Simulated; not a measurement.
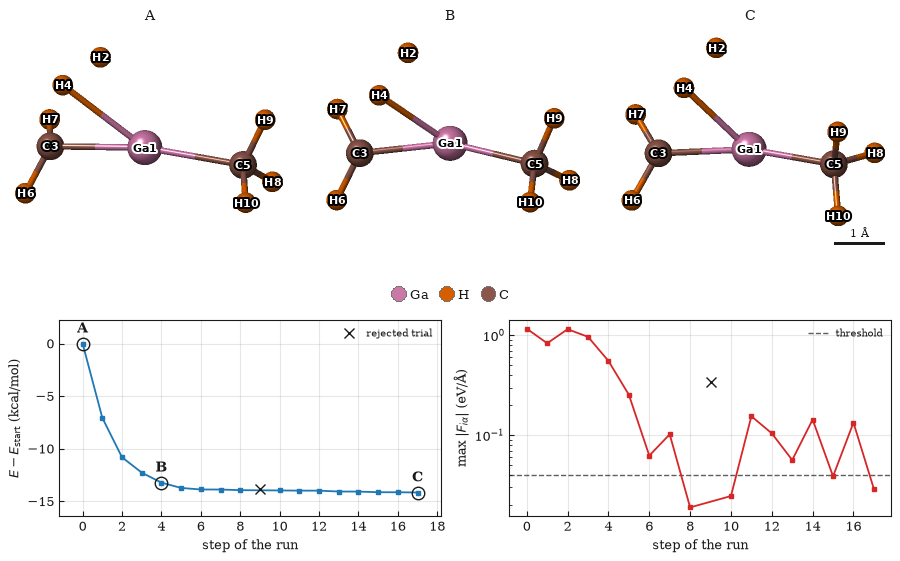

Frames of a constrained relaxation of C2H7Ga, marked on the history of the run. Style: ball-and-stick. Shown at a tilt.

The reaction that was planned forms H2–H4 and breaks Ga1–H2, C3–H4 (atoms numbered from 1 in input order).

Method: RKS PBE0-D4/def2-SVP. Settings: held fixed: the distance between atoms 2 (H) and 4 (H), the distance between atoms 1 (Ga) and 2 (H), the distance between atoms 3 (C) and 4 (H), counting from 1; force threshold 0.04 eV/Å; at most 150 steps.

Q: What happens along the run?

A: Over 16 accepted moves (17 points after the start) the energy falls by 14.2 kcal/mol. Largest force component left free by the constraints: 1.2 eV/Å at the start, 0.029 eV/Å at the end. The line search rejected the trial step at point 9 of the run, counted from 0. The forces were under the threshold at step 8 (counted from 0), but the run went on from there. H9 moves most after the best rigid fit: 0.79 Å. Largest moves by element: H 0.79 Å, Ga 0.31 Å, C 0.24 Å. Near-neighbour distances that change, for instance: Ga1–H4 2.168 → 1.962 Å, Ga1–C5 2.095 → 1.945 Å, Ga1–C3 1.988 → 1.847 Å, C3–H7 1.107 → 1.098 Å. Bond angles that change, for instance: C3–Ga1–C5 171.1° → 154.9°, Ga1–C3–H7 104.5° → 115.4°, H6–C3–H7 104.9° → 112.4°. The run took 19 s on 4 threads of Arm Neoverse V2, with other jobs on the host. From step 0 to 4: H7 moves most (0.59 Å), energy −13.2 kcal/mol. From step 4 to 17: H9 moves most (0.61 Å), energy −0.94 kcal/mol.
